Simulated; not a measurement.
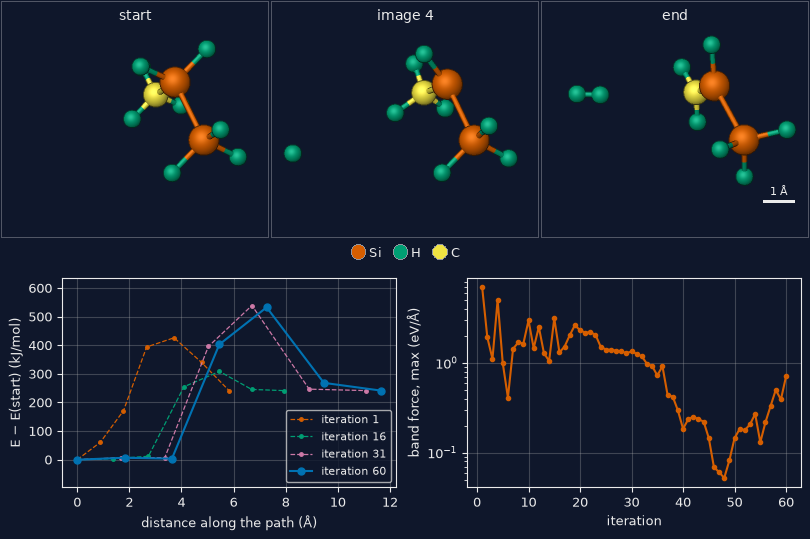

A search for the minimum-energy path of CH$_{8}$Si$_{2}$ by the nudged elastic band. Images are numbered from 0 (start) to 6 (end). The plot follows the band through its iterations. The picture is a ball-and-stick view, seen from a free direction.

Level of theory: RKS r2SCAN/def2-SVP. Settings: 5 movable images; climbing image; force threshold 0.03 eV/Å; iteration limit 60; starting path through a guess of the saddle point.

> How did the profile develop, and is the result final?

The result isn't final. The band hadn't converged when the run stopped after 60 iterations. The largest component of the band force went from 7 to 0.71 eV/Å. The barrier read from it is provisional: over the last two iterations the highest image moved from 534.4 kJ/mol to 532.7 kJ/mol. The first iteration put the highest image at 426.2 kJ/mol. The energy climbs by 532.7 kJ/mol to image 4 and then falls by 291.1 kJ/mol, so the end point sits at +241.5 kJ/mol.

Cost: 6.6 min on 2 threads of AMD EPYC 9R14 (Zen 4), on a shared host, peak memory 0.16 GiB.
